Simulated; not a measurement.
**AlClH6O2Si2: molecular dynamics**

The plan is to follow the molecule's vibrations and see whether its bonds hold. The start is relaxed first. Runs: 100 steps of 0.5 fs at constant energy, with velocities drawn for 1000 K; 100 steps of 0.25 fs at constant energy, with velocities drawn for 100 K; 100 steps of 1 fs under a Nosé-Hoover thermostat at 300 K.

Method: RKS LDA/STO-3G.

## Step 1: The starting structure

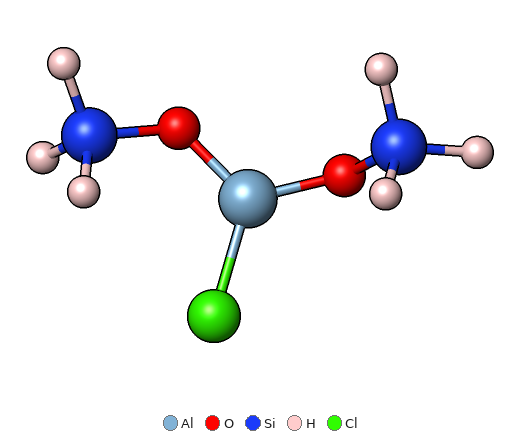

The starting structure, seen from a chosen angle (aluminium light blue, oxygen red, silicon blue, hydrogen pink, chlorine green).

Structure file:

```xyz
12

Al    0.0000    0.0000    0.0000
O     0.0000    0.0000    1.7800
Si   -1.3147   -0.4067    2.7436
H    -2.2390   -1.2403    1.9804
H    -0.8506   -1.1432    3.9157
H    -1.9987    0.8095    3.1733
O     1.5415    0.0000   -0.8900
Si    2.3874   -1.3760   -1.3520
H     1.4599   -2.3514   -1.9176
H     3.3882   -1.0195   -2.3535
H     3.0504   -1.9546   -0.1870
Cl   -1.9312    0.0000   -1.1150
```

## Step 2: Relaxing the start

The input, input.yaml:

```yaml
crystal:
  periodic: [false, false, false]
  atoms:
    - { symbol: Al, position_ang: [0.0, 0.0, 0.0] }
    - { symbol: O, position_ang: [0.0, 0.0, 1.78] }
    - { symbol: Si, position_ang: [-1.3147, -0.4067, 2.7436] }
    - { symbol: H, position_ang: [-2.239, -1.2403, 1.9804] }
    - { symbol: H, position_ang: [-0.8506, -1.1432, 3.9157] }
    - { symbol: H, position_ang: [-1.9987, 0.8095, 3.1733] }
    - { symbol: O, position_ang: [1.5415, 0.0, -0.89] }
    - { symbol: Si, position_ang: [2.3874, -1.376, -1.352] }
    - { symbol: H, position_ang: [1.4599, -2.3514, -1.9176] }
    - { symbol: H, position_ang: [3.3882, -1.0195, -2.3535] }
    - { symbol: H, position_ang: [3.0504, -1.9546, -0.187] }
    - { symbol: Cl, position_ang: [-1.9312, 0.0, -1.115] }
basis:
  gaussian: { orbitals: STO-3G }
hamiltonian:
  xc: lda
relax:
  f_tol: 0.02
  max_steps: 40
```

Command:

```
> dft run input.yaml --threads 1 --pin off --max-ram 2048MiB --backend cpu --events-out ev --progress --plain --runs-dir out
```

Output, shortened:

```text
Warning: RAYON_NUM_THREADS=1 ignored (pool sized by the plan → 1); use --threads N
[...]
Functional definition: SPW92
[...]
680 factors; integrals over basis functions are off by at most 1.2e-5 eV
[...]
mean field -38448.92318043 eV, -1412.9718652646 hartree, gradient 1.1e-5 eV, S^2 0.000000; 0 other end points of the search recorded, 0 dependent functions left out
[...]
reference -38448.92320614 eV, -1412.9718662095 hartree; 40, 40 occupied and 12, 12 virtual orbitals, 680 factors
relax step   1: F+E_penalty+E_count = -38448.92318043 eV  Δ(F+E_penalty+E_count) = +0.000e0 eV  max|allowed force component| = 3.181e0 eV/Å  Δτ_max = 0.0000 Å  (25 SCF iters, accepted)
[...]
relax step   9: F+E_penalty+E_count = -38449.67468428 eV  Δ(F+E_penalty+E_count) = -2.058e-2 eV  max|allowed force component| = 7.754e-2 eV/Å  Δτ_max = 0.2000 Å  (25 SCF iters, accepted)
[...]
relax step  13: F+E_penalty+E_count = -38449.77703566 eV  Δ(F+E_penalty+E_count) = -4.150e-2 eV  max|allowed force component| = 1.667e-1 eV/Å  Δτ_max = 0.2000 Å  (25 SCF iters, accepted)
[...]
relax step  15: F+E_penalty+E_count = -38449.79924615 eV  Δ(F+E_penalty+E_count) = -4.639e-3 eV  max|allowed force component| = 3.040e-1 eV/Å  Δτ_max = 0.1951 Å  (25 SCF iters, accepted)
[...]
relax step  16: F+E_penalty+E_count = -38449.80717909 eV  Δ(F+E_penalty+E_count) = -7.933e-3 eV  max|allowed force component| = 1.324e-1 eV/Å  Δτ_max = 0.0708 Å  (24 SCF iters, accepted)
[...]
682 factors; integrals over basis functions are off by at most 3.4e-5 eV
```

## Step 3: The log goes on: start relaxed

The log, continued, shortened:

```text
mean field -38449.81567354 eV, -1413.0046637813 hartree, gradient 1.0e-5 eV, S^2 0.000000; 0 other end points of the search recorded, 0 dependent functions left out
[...]
reference -38449.81569838 eV, -1413.0046646944 hartree; 40, 40 occupied and 12, 12 virtual orbitals, 682 factors
[...]
Atom 8 at     1.479575    -0.482890    -2.626849 Å, force    -0.002406    -0.001102     0.002716 eV/Å
Atom 9 at     3.676034    -0.887370    -1.847450 Å, force    -0.000145    -0.001813     0.002967 eV/Å
Atom 10 at     2.035513    -2.585482    -1.692783 Å, force    -0.001861     0.002278     0.000254 eV/Å
Atom 11 at    -1.144917    -1.525486    -0.584726 Å, force    -0.001193    -0.001814    -0.000533 eV/Å
Dipole moment:     0.243694     0.134849     0.182657 e Å
```

Run time: 80 s. Hardware: 1 thread of Arm Neoverse V1, shared host; peak memory 0.15 GiB.

The steps of the relaxation:

| step | energy from step 1 (eV) | largest force component (eV/Å) |
| --- | --- | --- |
| 1 | 0.0000 | 3.1814 |
| 2 | -0.6161 | 1.6034 |
| 3 | -0.6956 | 0.4743 |
| 4 | -0.7052 | 0.0681 |
| 5 | -0.7146 | 0.0661 |
| 6 | -0.7196 | 0.0830 |
| 7 | -0.7250 | 0.2761 |
| 8 | -0.7309 | 0.1053 |
| 9 | -0.7515 | 0.0775 |
| 10 | -0.7655 | 0.2503 |
| 11 | -0.7820 | 0.4736 |
| 12 | -0.8124 | 0.4123 |
| 13 | -0.8539 | 0.1667 |
| 14 | -0.8714 | 0.2978 |
| 15 | -0.8761 | 0.3040 |
| 16 | -0.8840 | 0.1324 |
| 17 | -0.8925 | 0.0271 |
| 18 | -0.8944 | 0.1503 |
| 19 | -0.8976 | 0.0670 |
| 20 | -0.9015 | 0.0192 |
| 21 | -0.9023 | 0.2925 |
| 22 | -0.9069 | 0.0817 |
| 23 | -0.9094 | 0.0106 |
| 24x | -0.9070 | 0.2909 |
| 25 | -0.9112 | 0.0658 |
| 26 | -0.9112 | 0.1284 |
| 27 | -0.9123 | 0.0501 |
| 28 | -0.9127 | 0.0018 |
| 29 | -0.9129 | 0.0080 |

Step 1 is the start. 1 step was tried and not accepted (24; marked x where the table lists them).

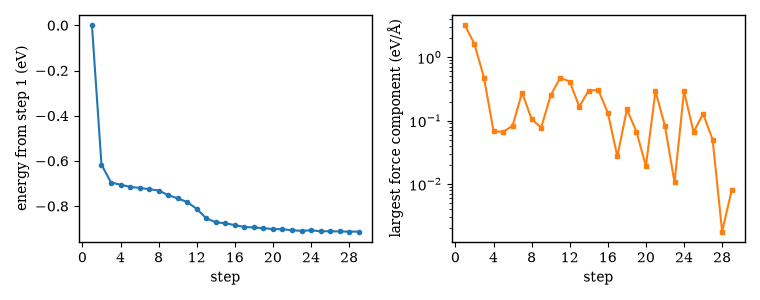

Energy and largest force along the relaxation.

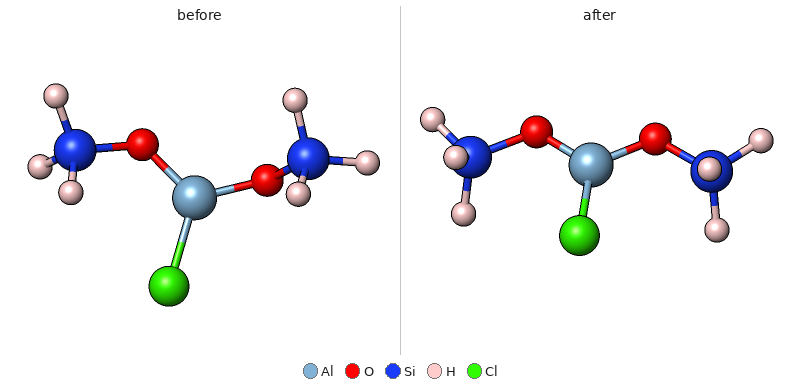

Before and after, at one scale.

After: Bond lengths: Al1–O2 1.673 Å, O2–Si3 1.703 Å, Si3–H4 1.457 Å, Si3–H5 1.452 Å, Si3–H6 1.457 Å, Al1–O7 1.673 Å, O7–Si8 1.704 Å, Si8–H9 1.457 Å, Si8–H10 1.452 Å, Si8–H11 1.457 Å, Al1–Cl12 2.086 Å. Angles (14 of 17 angles, heavy atoms first): Al1–O2–Si3 118.5°, O2–Al1–O7 117.0°, O2–Al1–Cl12 121.5°, O7–Al1–Cl12 121.5°, Al1–O7–Si8 118.3°, O2–Si3–H4 112.3°, O2–Si3–H5 106.0°, O2–Si3–H6 112.0°, O7–Si8–H9 112.3°, O7–Si8–H10 106.0°, O7–Si8–H11 112.1°, H4–Si3–H5 108.9°, H4–Si3–H6 108.6°, H5–Si3–H6 108.9°.

## Step 4: Run 1

100 steps of 0.5 fs at constant energy, with velocities drawn for 1000 K, from the relaxed start.

The input, input.yaml:

```yaml
crystal:
  periodic: [false, false, false]
  atoms:
    - { symbol: Al, position_ang: [0.383808, -0.673072, 0.54962] }
    - { symbol: O, position_ang: [0.103657, -0.081347, 2.089015] }
    - { symbol: Si, position_ang: [-1.473853, -0.177167, 2.723148] }
    - { symbol: H, position_ang: [-1.955215, -1.550054, 2.801378] }
    - { symbol: H, position_ang: [-1.400853, 0.37322, 4.06502] }
    - { symbol: H, position_ang: [-2.424283, 0.604859, 1.943594] }
    - { symbol: O, position_ang: [1.944304, -0.546923, -0.041221] }
    - { symbol: Si, position_ang: [2.26943, -1.150489, -1.600845] }
    - { symbol: H, position_ang: [1.479575, -0.48289, -2.626849] }
    - { symbol: H, position_ang: [3.676034, -0.88737, -1.84745] }
    - { symbol: H, position_ang: [2.035513, -2.585482, -1.692783] }
    - { symbol: Cl, position_ang: [-1.144917, -1.525486, -0.584726] }
basis:
  gaussian: { orbitals: STO-3G }
hamiltonian:
  xc: lda
md:
  timestep: 0.5
  n_steps: 100
  ensemble: nve
  temperature: 1000.0
  initial_velocities: maxwell_boltzmann
  seed: 304220
```

Command:

```
> dft run input.yaml --threads 1 --pin off --max-ram 2048MiB --backend cpu --events-out ev --progress --plain --runs-dir out
```

Output, shortened:

```text
Warning: RAYON_NUM_THREADS=1 ignored (pool sized by the plan → 1); use --threads N
[...]
[... 1 set-up line as earlier in the session ...]
[...]
691 factors; integrals over basis functions are off by at most 1.1e-5 eV
[...]
mean field -38449.83603398 eV, -1413.0054120137 hartree, gradient 1.9e-5 eV, S^2 0.000000; 0 other end points of the search recorded, 0 dependent functions left out
[...]
md step    36: t =    18.00 fs  T =   786.3 K  F+E_penalty+E_count = -38449.55924601 eV  E_kin = 1.016389 eV  conserved = -38448.54285741 eV  (23 SCF iters)
[...]
md step    47: t =    23.50 fs  T =   418.6 K  F+E_penalty+E_count = -38449.07843762 eV  E_kin = 0.541125 eV  conserved = -38448.53731289 eV  (23 SCF iters)
md step    48: t =    24.00 fs  T =   473.0 K  F+E_penalty+E_count = -38449.14948491 eV  E_kin = 0.611423 eV  conserved = -38448.53806180 eV  (23 SCF iters)
```

## Step 5: The log goes on: dynamics from the start

Output, continued, shortened:

```text
md step    49: t =    24.50 fs  T =   539.6 K  F+E_penalty+E_count = -38449.23653430 eV  E_kin = 0.697509 eV  conserved = -38448.53902554 eV  (23 SCF iters)
[...]
md step    62: t =    31.00 fs  T =   633.4 K  F+E_penalty+E_count = -38449.36163152 eV  E_kin = 0.818731 eV  conserved = -38448.54290090 eV  (27 SCF iters)
[...]
Atom 8 at     0.987004    -0.479692    -2.362515 Å, force     0.280812    -0.173574     0.292047 eV/Å
Atom 9 at     3.249007    -0.084326    -2.118921 Å, force     0.141852    -0.471715     0.192057 eV/Å
Atom 10 at     2.328713    -2.365617    -2.126094 Å, force     0.369838    -0.152344     0.014106 eV/Å
Atom 11 at    -1.113980    -1.541176    -0.502339 Å, force     0.548988     0.016415     0.262252 eV/Å
Dipole moment:     0.403634     0.037473     0.255485 e Å
```

Wall time 4.1 min (1 thread of Arm Neoverse V1, shared host); peak memory 0.1 GiB.

## Step 6: The trajectory

One step in 4; energies are changes from step 0:

| time (fs) | T (K) | potential energy change (meV/atom) | total energy change (meV/atom) |
| --- | --- | --- | --- |
| 0.0 | 1000 | 0.0 | 0.00 |
| 2.0 | 679 | 35.1 | 0.48 |
| 4.0 | 634 | 39.7 | 0.32 |
| 6.0 | 717 | 30.6 | 0.14 |
| 8.0 | 413 | 63.7 | 0.46 |
| 10.0 | 311 | 74.8 | 0.57 |
| 12.0 | 616 | 41.7 | 0.26 |
| 14.0 | 720 | 30.2 | 0.07 |
| 16.0 | 504 | 54.1 | 0.68 |
| 18.0 | 786 | 23.1 | 0.05 |
| 20.0 | 692 | 33.5 | 0.28 |
| 22.0 | 403 | 64.9 | 0.55 |
| 24.0 | 473 | 57.2 | 0.45 |
| 26.0 | 692 | 33.3 | 0.09 |
| 28.0 | 469 | 57.6 | 0.40 |
| 30.0 | 465 | 58.0 | 0.40 |
| 32.0 | 669 | 35.8 | 0.06 |
| 34.0 | 372 | 68.1 | 0.44 |
| 36.0 | 208 | 85.9 | 0.55 |
| 38.0 | 403 | 64.6 | 0.30 |
| 40.0 | 464 | 57.9 | 0.11 |
| 42.0 | 273 | 79.1 | 0.71 |
| 44.0 | 656 | 37.1 | 0.03 |
| 46.0 | 672 | 35.6 | 0.24 |
| 48.0 | 424 | 62.5 | 0.52 |
| 50.0 | 474 | 57.1 | 0.40 |

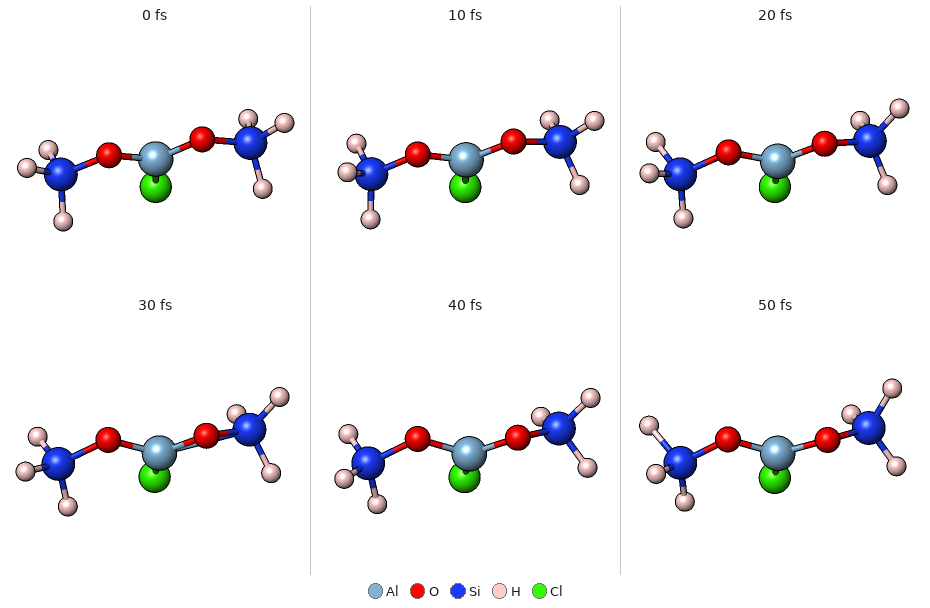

Six frames of the run, seen from a free direction. Sticks join atoms within a bonding distance in each frame.

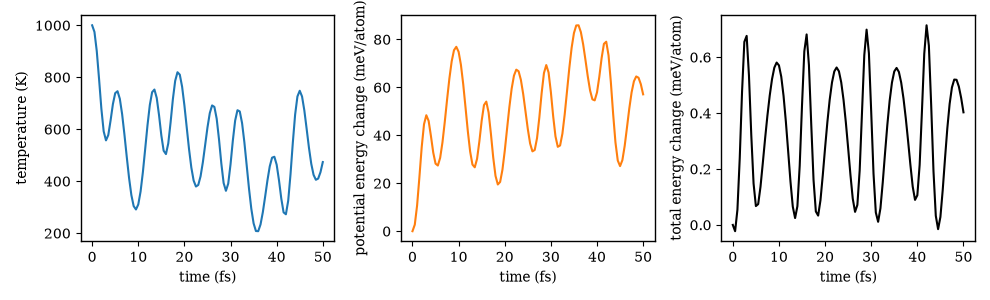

Time series of the run, each on its own scale.

## Step 7: Snapshots as a file

Extended XYZ, with forces in eV/Å:

```xyz
12
time_fs=6.0 T=717 dE=0.3673
Al    0.420   -0.687    0.587   -0.330   -0.589   -1.342
O     0.027   -0.063    2.052    1.860    0.139   -0.412
Si   -1.468   -0.171    2.703   -1.719    0.201    1.239
H    -2.036   -1.520    2.803    0.137    0.142   -0.188
H    -1.136    0.228    4.097   -0.827    0.170   -0.610
H    -2.410    0.664    1.890    0.419   -0.319    0.864
O     1.971   -0.591   -0.032   -0.036    0.019    0.428
Si    2.253   -1.127   -1.614    0.355   -0.775   -0.050
H     1.321   -0.460   -2.515    0.275   -0.056   -0.231
H     3.668   -0.914   -1.865   -0.087    0.618   -0.162
H     2.214   -2.586   -1.780   -0.542    0.236    0.132
Cl   -1.147   -1.525   -0.574    0.495    0.214    0.331
12
time_fs=12.5 T=693 dE=0.3986
Al    0.454   -0.710    0.608   -0.673   -0.960   -2.062
O    -0.014   -0.039    2.005    1.859    0.440    0.090
Si   -1.479   -0.167    2.699   -2.251    0.606    0.230
H    -2.097   -1.484    2.738    0.095   -0.120   -0.163
H    -1.105    0.158    4.054   -0.614    0.373    0.461
H    -2.433    0.762    1.971    0.692   -0.643    0.951
O     1.999   -0.638   -0.014    0.184   -0.010    0.252
Si    2.241   -1.109   -1.628    0.371    0.065    0.008
H     1.252   -0.457   -2.478    0.197   -0.052   -0.189
H     3.618   -0.738   -1.938   -0.259    0.254   -0.075
H     2.224   -2.544   -1.834   -0.305   -0.191    0.078
Cl   -1.145   -1.522   -0.559    0.704    0.239    0.418
12
time_fs=19.0 T=810 dE=0.2466
Al    0.478   -0.747    0.600   -0.989   -0.688   -1.386
O    -0.012   -0.005    1.961    0.148    0.523    1.197
Si   -1.509   -0.164    2.705   -0.666    1.098    0.677
H    -2.120   -1.486    2.615    0.084    0.055   -0.059
H    -1.302    0.203    4.118    0.062   -0.405   -0.379
H    -2.454    0.891    2.251    0.418   -0.668   -0.138
O     2.032   -0.686    0.011    0.402   -0.021   -0.289
Si    2.233   -1.092   -1.643   -0.358    0.433   -0.092
H     1.241   -0.468   -2.516   -0.059   -0.077    0.174
H     3.488   -0.468   -2.038    0.134   -0.457    0.096
H     2.125   -2.537   -1.852    0.341    0.164    0.031
Cl   -1.135   -1.517   -0.539    0.483    0.043    0.170
12
time_fs=25.0 T=607 dE=0.5114
Al    0.488   -0.790    0.575   -0.807    0.450    0.523
O    -0.004    0.038    1.944   -0.390   -0.066    0.871
Si   -1.540   -0.156    2.721   -0.793    1.968   -1.456
H    -2.113   -1.471    2.474   -0.070    0.030    0.083
H    -1.483    0.139    4.127    0.632   -0.374    0.502
H    -2.531    0.990    2.340    1.324   -1.688   -0.081
O     2.070   -0.730    0.028    0.061    0.029   -0.447
Si    2.222   -1.071   -1.656   -0.565    0.759   -0.022
H     1.194   -0.487   -2.520   -0.105   -0.086    0.346
H     3.407   -0.359   -2.102    0.366   -0.511    0.133
H     2.134   -2.502   -1.862    0.452   -0.206   -0.116
Cl   -1.121   -1.512   -0.520   -0.106   -0.306   -0.337
12
time_fs=31.0 T=633 dE=0.4744
Al    0.488   -0.826    0.557    0.124    1.629    2.201
O    -0.003    0.079    1.946   -0.242   -0.785   -0.048
Si   -1.569   -0.136    2.727    2.341   -1.642    0.152
H    -2.127   -1.443    2.367   -0.029    0.213    0.210
H    -1.473   -0.037    4.219    0.249   -0.065   -1.040
H    -2.447    0.855    2.309   -1.117    1.363   -0.605
O     2.109   -0.773    0.036   -0.718    0.087   -0.256
Si    2.207   -1.044   -1.669    0.332   -0.632    0.338
H     1.092   -0.522   -2.434   -0.130    0.133   -0.066
H     3.433   -0.411   -2.124   -0.004   -0.025    0.033
H     2.282   -2.495   -1.904    0.023    0.376   -0.049
Cl   -1.107   -1.509   -0.503   -0.828   -0.651   -0.870
12
time_fs=37.5 T=341 dE=0.8568
Al    0.490   -0.843    0.567    0.725    1.937    2.329
O    -0.008    0.104    1.947   -0.112   -1.097   -0.437
Si   -1.576   -0.128    2.724   -0.201    1.131   -3.149
H    -2.174   -1.386    2.305   -0.065   -0.073    0.073
H    -1.348   -0.251    4.133   -0.016    0.473    0.589
H    -2.574    0.994    2.166    1.704   -1.614    1.365
O     2.134   -0.818    0.038   -1.279    0.122    0.009
Si    2.193   -1.020   -1.679    0.516   -0.428    0.343
H     0.979   -0.528   -2.347    0.471   -0.031   -0.086
H     3.459   -0.465   -2.133   -0.282    0.609   -0.010
H     2.447   -2.415   -1.975   -0.499   -0.318   -0.071
Cl   -1.102   -1.514   -0.495   -0.962   -0.712   -0.954
12
time_fs=44.0 T=656 dE=0.4447
Al    0.502   -0.833    0.610    0.258    0.990    0.747
O    -0.016    0.104    1.939   -0.043   -0.623   -0.195
Si   -1.571   -0.119    2.689    2.466   -2.172    0.153
H    -2.242   -1.348    2.279    0.025    0.057    0.012
H    -1.254   -0.276    4.128   -0.366    0.406   -0.523
H    -2.405    0.934    2.350   -1.087    1.657   -0.178
O     2.127   -0.860    0.041   -1.075    0.147    0.035
Si    2.188   -1.004   -1.683    0.547   -0.615    0.422
H     0.977   -0.521   -2.316   -0.011    0.125   -0.253
H     3.384   -0.310   -2.142   -0.203    0.251    0.088
H     2.432   -2.398   -2.063   -0.277    0.148    0.085
Cl   -1.107   -1.526   -0.497   -0.234   -0.371   -0.393
12
time_fs=50.0 T=474 dE=0.6851
Al    0.516   -0.810    0.659   -0.322   -0.521   -1.626
O    -0.024    0.090    1.928    0.012    0.284    0.755
Si   -1.543   -0.128    2.654   -1.632    2.947   -0.462
H    -2.302   -1.303    2.259    0.053   -0.074   -0.089
H    -1.263   -0.169    4.057    0.065   -0.229    0.632
H    -2.465    1.214    2.480    1.792   -2.572    0.053
O     2.098   -0.896    0.043   -0.431    0.147   -0.099
Si    2.190   -0.995   -1.682   -0.879    0.799    0.075
H     0.987   -0.480   -2.362    0.281   -0.174    0.292
H     3.249   -0.084   -2.119    0.142   -0.472    0.192
H     2.329   -2.366   -2.126    0.370   -0.152    0.014
Cl   -1.114   -1.541   -0.502    0.549    0.016    0.262
```

Reading of run 1. The temperature starts at 1000 K and averages 479 K in the second half, where it ranges from 208 to 748 K. About half is expected from a start at a minimum: kinetic energy passes into potential energy until both shares match. The total energy strays from its start by at most 0.71 meV/atom, 1.2 % of the mean kinetic energy, which is good for a step of 0.5 fs. The bonds all hold.

## Step 8: Run 2

100 steps of 0.25 fs at constant energy, with velocities drawn for 100 K, starting from the last frame of an earlier run, with new velocities. H is given a mass of 10 u.

The input, input.yaml:

```yaml
crystal:
  periodic: [false, false, false]
  atoms:
    - { symbol: Al, position_ang: [0.515661, -0.810049, 0.659372] }
    - { symbol: O, position_ang: [-0.02427, 0.089696, 1.927965] }
    - { symbol: Si, position_ang: [-1.54312, -0.128341, 2.654399] }
    - { symbol: H, position_ang: [-2.301869, -1.303212, 2.258884] }
    - { symbol: H, position_ang: [-1.263008, -0.169145, 4.057238] }
    - { symbol: H, position_ang: [-2.465393, 1.213818, 2.480397] }
    - { symbol: O, position_ang: [2.097513, -0.895787, 0.043331] }
    - { symbol: Si, position_ang: [2.190024, -0.994696, -1.681657] }
    - { symbol: H, position_ang: [0.987004, -0.479692, -2.362515] }
    - { symbol: H, position_ang: [3.249007, -0.084326, -2.118921] }
    - { symbol: H, position_ang: [2.328713, -2.365617, -2.126094] }
    - { symbol: Cl, position_ang: [-1.11398, -1.541176, -0.502339] }
basis:
  gaussian: { orbitals: STO-3G }
hamiltonian:
  xc: lda
md:
  timestep: 0.25
  n_steps: 100
  ensemble: nve
  temperature: 100.0
  initial_velocities: maxwell_boltzmann
  seed: 301564
  masses: [{ species: H, mass: 10.0 }]
```

Command:

```
> dft run input.yaml --threads 1 --pin off --max-ram 2048MiB --backend cpu --events-out ev --progress --plain --runs-dir out
```

Output, shortened:

```text
Warning: RAYON_NUM_THREADS=1 ignored (pool sized by the plan → 1); use --threads N
[...]
[... 1 set-up line as earlier in the session ...]
[...]
691 factors; integrals over basis functions are off by at most 1.6e-5 eV
[...]
mean field -38449.15093431 eV, -1412.9802350655 hartree, gradient 1.5e-5 eV, S^2 0.000000; 0 other end points of the search recorded, 0 dependent functions left out
[...]
md step    36: t =     9.00 fs  T =   351.1 K  F+E_penalty+E_count = -38449.47570627 eV  E_kin = 0.453886 eV  conserved = -38449.02182058 eV  (20 SCF iters)
[...]
md step    47: t =    11.75 fs  T =   307.4 K  F+E_penalty+E_count = -38449.41910752 eV  E_kin = 0.397295 eV  conserved = -38449.02181228 eV  (25 SCF iters)
md step    48: t =    12.00 fs  T =   297.8 K  F+E_penalty+E_count = -38449.40668226 eV  E_kin = 0.384876 eV  conserved = -38449.02180578 eV  (20 SCF iters)
```

## Step 9: The output, continued: dynamics from the last frame of an earlier run

Output, continued, shortened:

```text
md step    49: t =    12.25 fs  T =   287.5 K  F+E_penalty+E_count = -38449.39336991 eV  E_kin = 0.371572 eV  conserved = -38449.02179822 eV  (21 SCF iters)
[...]
md step    62: t =    15.50 fs  T =   148.9 K  F+E_penalty+E_count = -38449.21414057 eV  E_kin = 0.192484 eV  conserved = -38449.02165666 eV  (20 SCF iters)
[...]
Atom 8 at     0.950117    -0.481616    -2.275928 Å, force    -0.238085     0.165131    -0.373569 eV/Å
Atom 9 at     3.253041    -0.107085    -2.018237 Å, force     0.298960    -0.041632    -0.246996 eV/Å
Atom 10 at     2.343449    -2.337443    -2.136085 Å, force     0.237023    -0.255154    -0.050838 eV/Å
Atom 11 at    -1.089273    -1.596340    -0.458032 Å, force    -0.765123    -0.559090    -0.679410 eV/Å
Dipole moment:     0.306352     0.087205     0.103833 e Å
```

Run time: 4 min. Hardware: 1 thread of Arm Neoverse V1, shared host; peak memory 0.1 GiB.

(Continued in part 2 of 2.)
